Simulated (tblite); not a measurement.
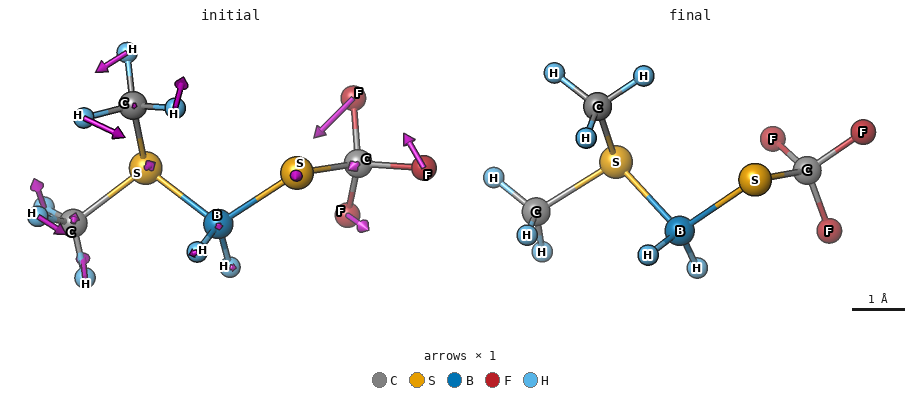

The structure of C$_{3}$H$_{8}$BF$_{3}$S$_{2}$ before (left) and after (right) a relaxation, at one scale. The purple arrows give the displacements, at their true length.

The picture is a ball-and-stick view, seen at a tilt.

Level of theory: GFN2-xTB geometry optimisation, gas phase (tblite). 

### What changed between the two?

An F atom moves most after the best rigid fit: 1.13 Å. By element the largest moves are F 1.13 Å, H 0.95 Å, S 0.33 Å, C 0.32 Å, B 0.15 Å. Among the contacts that change: B–S 1.868 → 2.000 Å, C–F 1.404 → 1.334 Å, C–S 1.762 → 1.818 Å, B–H 1.221 → 1.177 Å. Among the angles between lasting bonds that change: B–S–C 112.6° → 99.7°, C–S–C 110.4° → 99.2°, H–B–H 109.3° → 117.6°. Groups turn about C–S by about 55°, C–S by about 45°, C–S by about 40°. Over 142 geometry steps the energy falls by 0.943 eV. The run took 2 s on 1 thread of Intel(R) Xeon(R) Platinum 8259CL CPU @ 2.50GHz, with other jobs on the host.
